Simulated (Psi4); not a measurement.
Single-point calculation of CH₃AlO

System: CH₃AlO, SMILES [CH3][Al]=[O].
Method: AQCC/DZVP, RHF, sfX2C (Psi4 1.11).

The geometry comes from this level: PBE0-D4/def2-TZVP.

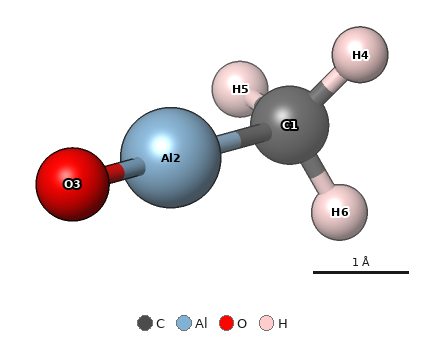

**Figure 1.** The input geometry (ball-and-stick view, seen at a tilt; atoms are numbered from 1 in the order of the input). Sticks mark near contacts. Bond lengths as drawn: Al–C 1.93 Å, Al–O 1.60 Å and C–H 1.09 Å.

The input (calc.dat)
```
memory 1600 mb

molecule mol {
  0 1
  C     -0.412500     0.498200    -0.315400
  Al     0.696700    -0.841400     0.532500
  O      1.611700    -1.946300     1.232100
  H      0.065200     1.479100    -0.263900
  H     -1.383600     0.560900     0.180800
  H     -0.577400     0.249400    -1.366100
  units angstrom
}

set {
  basis DZVP
  scf_type df
  freeze_core true
  relativistic x2c
}

e = energy("aqcc")
print_variables()
```

Command:
```bash
psi4 -i calc.dat -o calc.out -n 1
```

Output
```
Psi4 1.11 release

Relativistic analytic gradients are not implemented yet, re-routing to finite differences.

   => Loading Basis Set <=

    Name: DZVP
    Role: ORBITAL
    Keyword: BASIS

         ---------------------------------------------------------
                                   SCF
                              RHF Reference
                        1 Threads,   1525 MiB Core
         ---------------------------------------------------------

  ==> Geometry <==

    Molecular point group: c1
    Full point group: C1

    Geometry (in Angstrom), charge = 0, multiplicity = 1:

       Center              X                  Y                   Z               Mass
    ------------   -----------------  -----------------  -----------------  -----------------
         C           -1.062783685352     1.283501906255    -0.812463779301    12.000000000000
         AL           0.046416314648    -0.056098093745     0.035436220699    26.981538530000
         O            0.961416314648    -1.160998093745     0.735036220699    15.994914619570
         H           -0.585083685352     2.264401906255    -0.760963779301     1.007825032230
         H           -2.033883685352     1.346201906255    -0.316263779301     1.007825032230
         H           -1.227683685352     1.034701906255    -1.863163779301     1.007825032230

  Running in c1 symmetry.

  Rotational constants: A =      5.32716  B =      0.16349  C =      0.16349 [cm^-1]
  Rotational constants: A = 159704.10692  B =   4901.19186  C =   4901.18982 [MHz]
  Nuclear repulsion =   83.909553177892164

  Charge       = 0
  Multiplicity = 1
  Electrons    = 30
  Nalpha       = 15
  Nbeta        = 15

  ==> Algorithm <==

  SCF Algorithm Type is DF.
  DIIS enabled.
  MOM disabled.
  Fractional occupation disabled.
  Guess Type is SAD.
  Energy threshold   = 1.00e-08
  Density threshold  = 1.00e-08
  Integral threshold = 1.00e-12

  ==> Primary Basis <==

  Basis Set: DZVP
    Blend: DZVP
    Number of shells: 26
    Number of basis functions: 52
    Number of Cartesian functions: 55
    Spherical Harmonics?: true
    Max angular momentum: 2

   => Loading Basis Set <=

    Name: (DZVP AUX)
    Role: JKFIT
    Keyword: DF_BASIS_SCF

   => Loading Basis Set <=

    Name: (DZVP AUX)
    Role: DECON
    Keyword: BASIS_RELATIVISTIC

  ==> Integral Setup <==

  DFHelper Memory: AOs need 0.008 GiB; user supplied 1.118 GiB.
  SCF_SUBTYPE=INCORE selected. In-core MEM_DF algorithm will be used.
  Using in-core AOs.

  ==> MemDFJK: Density-Fitted J/K Matrices <==

    J tasked:                   Yes
    K tasked:                   Yes
    wK tasked:                   No
    Memory [MiB]:              1144
    Algorithm:                 Core
    Schwarz Cutoff:           1E-12
    Mask sparsity (%):       0.5178
    Fitting Condition:        1E-10

   => Auxiliary Basis Set <=

  Basis Set: (DZVP AUX)
    Blend: DGAUSS-DZVP-MIX
    Number of shells: 106
    Number of basis functions: 334
    Number of Cartesian functions: 397
    Spherical Harmonics?: true
    Max angular momentum: 4

 OEINTS: Using relativistic (X2C) overlap, kinetic, and potential integrals.
         ------------------------------------------------------------
         Spin-Free X2C Integrals at the One-Electron Level (SFX2C-1e)
         ------------------------------------------------------------

  ==> X2C Options <==

    Computational Basis: DZVP
    X2C Basis: (DZVP AUX)
    The X2C Hamiltonian will be computed in the X2C Basis

    Comparing only 52 out of 114 elements of H_Dirac

    The 1-norm of |H_X2C - H_Dirac| is: 65.191604819931

    WARNING: The X2C and Dirac Hamiltonians have substatially different eigenvalues!
             This is probably caused by the recontraction of the basis set.

  Minimum eigenvalue in the overlap matrix is 1.1509430413E-02.
  Reciprocal condition number of the overlap matrix is 2.3417624767E-03.
    Using symmetric orthogonalization.

  ==> Pre-Iterations <==

  SCF Guess: Superposition of Atomic Densities via on-the-fly atomic UHF (no occupation information).

   -------------------------
    Irrep   Nso     Nmo
   -------------------------
     A         52      52
   -------------------------
    Total      52      52
   -------------------------

  ==> Iterations <==

                           Total Energy        Delta E     RMS |[F,P]|

   @DF-RHF iter SAD:  -355.54284994125595   -3.55543e+02   0.00000e+00
   @DF-RHF iter   1:  -356.48576653279713   -9.42917e-01   1.46880e-02 ADIIS/DIIS
   @DF-RHF iter   2:  -356.41364735281314    7.21192e-02   1.74859e-02 ADIIS/DIIS
   @DF-RHF iter   3:  -356.77839523781478   -3.64748e-01   1.61117e-03 ADIIS/DIIS
   @DF-RHF iter   4:  -356.78231257923926   -3.91734e-03   4.51926e-04 ADIIS/DIIS
   @DF-RHF iter   5:  -356.78274736401653   -4.34785e-04   8.62663e-05 DIIS
   @DF-RHF iter   6:  -356.78277380924760   -2.64452e-05   1.46891e-05 DIIS
   @DF-RHF iter   7:  -356.78277472210289   -9.12855e-07   3.17151e-06 DIIS
   @DF-RHF iter   8:  -356.78277476912808   -4.70252e-08   1.01964e-06 DIIS
   @DF-RHF iter   9:  -356.78277477627535   -7.14726e-09   3.63983e-07 DIIS
   @DF-RHF iter  10:  -356.78277477735406   -1.07872e-09   9.83914e-08 DIIS
   @DF-RHF iter  11:  -356.78277477742881   -7.47491e-11   1.89483e-08 DIIS
   @DF-RHF iter  12:  -356.78277477743120   -2.38742e-12   3.66311e-09 DIIS
  Energy and wave function converged.

  ==> Post-Iterations <==

    Orbital Energies [Eh]
    ---------------------

    Doubly Occupied:

       1A    -58.637388     2A    -20.462223     3A    -11.254400
       4A     -4.934389     5A     -3.238438     6A     -3.238438
       7A     -3.236774     8A     -1.153577     9A     -0.979684
      10A     -0.603029    11A     -0.602998    12A     -0.527287
      13A     -0.434720    14A     -0.392299    15A     -0.392299

    Virtual:

      16A      0.051586    17A      0.071342    18A      0.071344
      19A      0.147233    20A      0.197024    21A      0.197028
      22A      0.295074    23A      0.320681    24A      0.320707
      25A      0.364491    26A      0.387768    27A      0.453916
      28A      0.453929    29A      0.602711    30A      0.602723
      31A      0.707165    32A      0.736949    33A      0.736961
      34A      0.856580    35A      0.976886    36A      0.976888
      37A      1.104816    38A      1.104881    39A      1.120188
      40A      1.295646    41A      1.394398    42A      1.538384
      43A      1.538408    44A      1.877713    45A      1.966683
      46A      2.166877    47A      2.166911    48A      2.212727
      49A      2.212730    50A      2.424825    51A      2.424829
      52A      2.789084

    Final Occupation by Irrep:
              A
    DOCC [    15 ]
    NA   [    15 ]
    NB   [    15 ]

  @DF-RHF Final Energy:  -356.78277477743120

   => Energetics <=

    Nuclear Repulsion Energy =             83.9095531778921639
    One-Electron Energy =                -661.2087692100785716
    Two-Electron Energy =                 220.5164412547552502
    Total Energy =                       -356.7827747774312002

Computation Completed

Properties will be evaluated at   0.000000,   0.000000,   0.000000 [a0]

Properties computed using the SCF density matrix

 Multipole Moments:

 ------------------------------------------------------------------------------------
     Multipole            Electronic (a.u.)      Nuclear  (a.u.)        Total (a.u.)
 ------------------------------------------------------------------------------------

 L = 1.  Multiply by 2.5417464519 to convert [e a0] to [Debye]
 Dipole X            :          2.1494180           -3.6445458           -1.4951277
 Dipole Y            :         -2.5959140            4.4012802            1.8053662
 Dipole Z            :          1.6426750           -2.7858595           -1.1431846
 Magnitude           :                                                    2.6079926

 ------------------------------------------------------------------------------------

	total time  =          1 seconds =       0.02 minutes
   => Loading Basis Set <=

    Name: (DZVP AUX)
    Role: DECON
    Keyword: BASIS_RELATIVISTIC

 MINTS: Wrapper to libmints.

   Calculation information:
      Number of threads:                 1
      Number of atoms:                   6
      Number of AO shells:              26
      Number of SO shells:              26
      Number of primitives:             66
      Number of atomic orbitals:        55
      Number of basis functions:        52

      Number of irreps:                  1
      Integral cutoff                 1.00e-12
      Number of functions per irrep: [  52 ]

 OEINTS: Overlap, kinetic, potential, dipole, and quadrupole integrals
         stored in file 35.

      Computing two-electron integrals...done
      Computed 901432 non-zero two-electron integrals.
        Stored in file 33.

        ==> Transform all two-electron integrals <==

	Presorting SO-basis two-electron integrals.
	Sorting File: SO Ints (nn|nn) nbuckets = 1
	Constructing frozen core operators
	Starting first half-transformation.
	Sorting half-transformed integrals.
	First half integral transformation complete.
	Starting second half-transformation.
	Two-electron integral transformation complete.

	total time  =          0 seconds =       0.00 minutes

        **********************************************************
        *                                                        *
        *                   CCSD Integral Sort                   *
        *                                                        *
        **********************************************************

        CC integral sort will use                     22.62 mb

        Number of (ab|cd) temporary files:                2
        Number of (ab|ci) temporary files:                3
        Starting temporary file number:                 270

        Initial sort........done.

        Sort (IJ|KL)........done.
        Sort (IJ|KA) 1/2....done.
        Sort (IJ|KA) 2/2....done.
        Sort (IA|JB)........done.
        Sort (IJ|AB)........done.
        Sort (IA|BC) 1/3....done.
        Sort (IA|BC) 2/3....done.
        Sort (IA|BC) 3/3....done.
        Sort (AB|CD) 1/2....done.
        Sort (AB|CD) 2/2....done.

	total time  =          0 seconds =       0.00 minutes

        *******************************************************
        *                                                     *
        *                        AQCC                         *
        *         Averaged Quadratic Coupled Cluster          *
        *                                                     *
        *                                                     *
        *******************************************************

  ==> Input parameters <==

        Freeze core orbitals?                 yes
        Use frozen natural orbitals?           no
        r_convergence:                  1.000e-07
        e_convergence:                  1.000e-06
        Number of DIIS vectors:                 8
        Number of frozen core orbitals:         7
        Number of active occupied orbitals:     8
        Number of active virtual orbitals:     37
        Number of frozen virtual orbitals:      0

  ==> Memory <==

        available memory =                           1525.88 mb
        minimum memory requirements for QCISD =         2.04 mb
        (T) algorithm:                                  1.50 mb (low-memory)
        memory requirements for QCISD(T) =              1.50 mb

  ==> Define tiling <==

        v(ab,cd) diagrams will be evaluated in   1 blocks.
        v(ab,ci) diagrams will be evaluated in   1 blocks over ov2.
        v(ab,ci) diagrams will be evaluated in   1 blocks over ov.

  Allocate cpu memory (     5.81 mb).....done.
  Initialize cpu memory..................done.

  Begin AQCC iterations

   Iter  DIIS          Energy       d(Energy)          |d(T)|     time
      0   0 1   -0.3851988656   -0.3851988656    0.3360905533        0
      1   1 1   -0.3674008166    0.0177980491    0.1031068291        0
      2   2 1   -0.3861946692   -0.0187938526    0.0554563114        0
      3   3 1   -0.3904472393   -0.0042525701    0.0207409897        0
      4   4 1   -0.3918525743   -0.0014053350    0.0077944058        0
      5   5 1   -0.3920855491   -0.0002329748    0.0034168695        0
      6   6 1   -0.3921250171   -0.0000394680    0.0011885942        0
      7   7 1   -0.3921298891   -0.0000048720    0.0005142112        1
      8   8 1   -0.3921307637   -0.0000008746    0.0002287211        0
      9   8 2   -0.3921309582   -0.0000001945    0.0001252768        0
     10   8 3   -0.3921310156   -0.0000000574    0.0000689408        0
     11   8 4   -0.3921310374   -0.0000000218    0.0000274624        0
     12   8 5   -0.3921310408   -0.0000000033    0.0000087781        0
     13   8 6   -0.3921310411   -0.0000000003    0.0000034166        0
     14   8 7   -0.3921310412   -0.0000000000    0.0000012591        0
     15   8 8   -0.3921310412   -0.0000000000    0.0000004715        0
     16   8 1   -0.3921310412   -0.0000000000    0.0000002331        0
     17   8 2   -0.3921310412   -0.0000000000    0.0000000774        0

  AQCC iterations converged!

  AQCC variational energy:      -0.392131041157
  AQCC transition energy:       -0.392131040384

        OS SCS-MP2 correlation energy:          -0.342406402888
        SS SCS-MP2 correlation energy:          -0.033286732191
        SCS-MP2 correlation energy:             -0.375693135079
      * SCS-MP2 total energy:                 -357.158467912511

        OS MP2 correlation energy:              -0.285338669073
        SS MP2 correlation energy:              -0.099860196574
        MP2 correlation energy:                 -0.385198865648
      * MP2 total energy:                     -357.167973643079

        OS AQCC correlation energy:             -0.310510595570
        SS AQCC correlation energy:             -0.081620444814
        AQCC correlation energy:                -0.392131041157
      * AQCC total energy:                    -357.174905818588

  Total time for AQCC iterations:       0.19 s (user)
                                        0.15 s (system)
                                           1 s (total)

  Time per iteration:                   0.01 s (user)
                                        0.01 s (system)
                                        0.06 s (total)

	total time  =          1 seconds =       0.02 minutes

  Variable Map:
  ----------------------------------------------------------------------------
  "AQCC CORRELATION ENERGY"               =>      -0.392131041157
  "AQCC DOUBLES ENERGY"                   =>      -0.392131040384
  "AQCC OPPOSITE-SPIN CORRELATION ENERGY" =>      -0.310510595570
  "AQCC SAME-SPIN CORRELATION ENERGY"     =>      -0.081620444814
  "AQCC SINGLES ENERGY"                   =>       0.000000000000
  "AQCC TOTAL ENERGY"                     =>    -357.174905818588
  "CURRENT CORRELATION ENERGY"            =>      -0.392131041157
  "CURRENT ENERGY"                        =>    -357.174905818588
  "CURRENT REFERENCE ENERGY"              =>    -356.782774777431
  "DD SOLVATION ENERGY"                   =>       0.000000000000
  "HF KINETIC ENERGY"                     =>     352.816537401242
  "HF POTENTIAL ENERGY"                   =>    -709.599312178673
  "HF TOTAL ENERGY"                       =>    -356.782774777431
  "HF VIRIAL RATIO"                       =>       2.011241642485
  "MP2 CORRELATION ENERGY"                =>      -0.385198865648
  "MP2 DOUBLES ENERGY"                    =>      -0.385198865648
  "MP2 OPPOSITE-SPIN CORRELATION ENERGY"  =>      -0.285338669073
  "MP2 SAME-SPIN CORRELATION ENERGY"      =>      -0.099860196574
  "MP2 SINGLES ENERGY"                    =>       0.000000000000
  "MP2 TOTAL ENERGY"                      =>    -357.167973643079
  "NUCLEAR REPULSION ENERGY"              =>      83.909553177892
  "ONE-ELECTRON ENERGY"                   =>    -661.208769210079
  "PCM POLARIZATION ENERGY"               =>       0.000000000000
  "PE ENERGY"                             =>       0.000000000000
  "SCF ITERATION ENERGY"                  =>    -356.782774777431
  "SCF ITERATIONS"                        =>      12.000000000000
  "SCF TOTAL ENERGY"                      =>    -356.782774777431
  "TWO-ELECTRON ENERGY"                   =>     220.516441254755

  Array Variable Map:
  ----------------------------------------------------------------------------
  "CURRENT DIPOLE"                        =>      -1.495127745155 ... -1.143184553643 1 by 3
  "SCF DIPOLE"                            =>      -1.495127745155 ... -1.143184553643 1 by 3
  "SCF TOTAL ENERGIES"                    =>    -355.542849941256 ... -356.782774777431 1 by 13

    Psi4 run time: 0:00:02.35
```

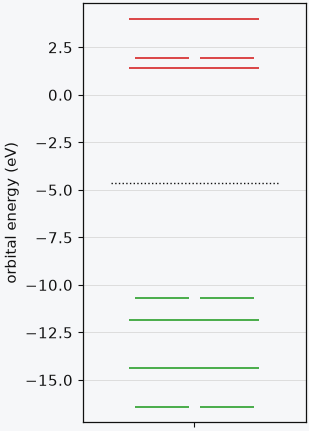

**Figure 2.** Orbital energies near the frontier (SCF reference); the dotted line parts filled from empty levels, and levels within 0.02 eV of each other stand side by side. Highest filled −10.68 eV, lowest empty 1.40 eV, 12.08 eV apart.

Key numbers

```json
{"quantity": "outcome", "value": "converged"}
{"quantity": "total energy", "value": "−357.174906 hartree"}
{"quantity": "SCF energy", "value": "−356.782775 hartree"}
{"quantity": "MP2 energy", "value": "−357.167974 hartree"}
{"quantity": "correlation energy", "value": "−0.392131 hartree"}
{"quantity": "basis functions", "value": "52"}
{"quantity": "HOMO of the SCF reference", "value": "−10.68 eV"}
{"quantity": "LUMO of the SCF reference", "value": "1.40 eV"}
{"quantity": "hardware", "value": "1 thread of Intel Xeon (Sapphire Rapids), 16 GiB of memory available, shared host"}
{"quantity": "wall time", "value": "3.6 s"}
{"quantity": "peak memory", "value": "0.24 GiB"}
```
